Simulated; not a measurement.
# Is the response still linear at 0.4 V/Å? puckered GeSe 3 layers, AA

The dipole of a slab grows in proportion to a weak field along its normal. Does the weak-field slope carry to a strong field?

**Method.** Plane waves with PAW datasets (the program's set soft_2), PBE-D3(BJ); atoms held at their relaxed places, 18 Å of vacuum, dipole correction, cell area 16.78 Å², 10×12 k-points, smearing 0.02585 eV. Without field the slab has a gap of 0.84 eV.

```
  run  field (V/Å)  dipole (e·Å)
run 1        −0.10      −0.14928
run 2        −0.05      −0.07464
run 3         0.00       0.00000
run 4         0.05       0.07464
run 5         0.10       0.14928
run 6         0.40             ?
```

**Question.** What value belongs in the row marked “?”, and how far can the other rows tell?

A least-squares line through the 5 rows shown has slope 1.492800 and intercept 0.000000; no row lies more than 0.00001 e·Å off it. A perfect conductor with that slope would be 180.95 × 1.49280 / 16.78 = 16.10 Å thick. At 0.40 it gives 1.492800 × 0.40 + 0.000000 = 0.59712 e·Å, beyond the rows fitted. Rounding and scatter of the rows alone allow about ±0.00002 e·Å there.

The run itself gives 0.59758 e·Å: a miss of +0.00046 e·Å. That is under 1 % of the induced dipole, so the response is still linear.

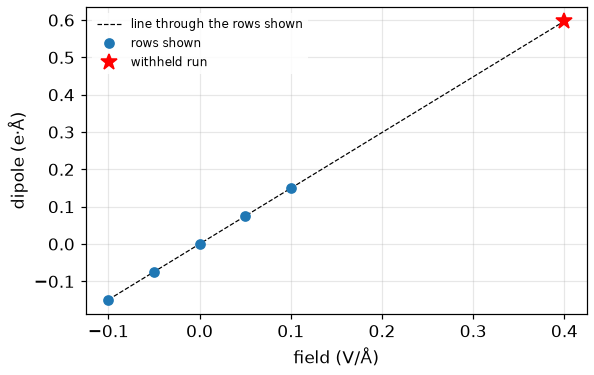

The fit and the withheld run.

**Limits.** Ions are held, so this is the electronic response. Of the series that stay linear within 1 %, this collection keeps about one in seven, and it keeps all that bend.

Measured cost of this study's runs, whether or not they are used above (PBE-D3(BJ), GeSe, 12 atoms, cutoff 420 eV), all on 4 threads of Arm Neoverse V1, shared host:

| run | k-mesh | runs | wall time |
| --- | --- | --- | --- |
| cell relaxation | 8×8×1 | 1 | 15 min |
| SCF, bands and DOS | 10×12×1 | 1 | 3.5 min |
| SCF and bands | 10×12×1 | 10 | 3.6 to 3.8 min each |

[Logs are printed without paths, hosts, clocks, repeated set-up lines and the standing remarks that a program may print on its own settings, such as how far it seeks lower states.]
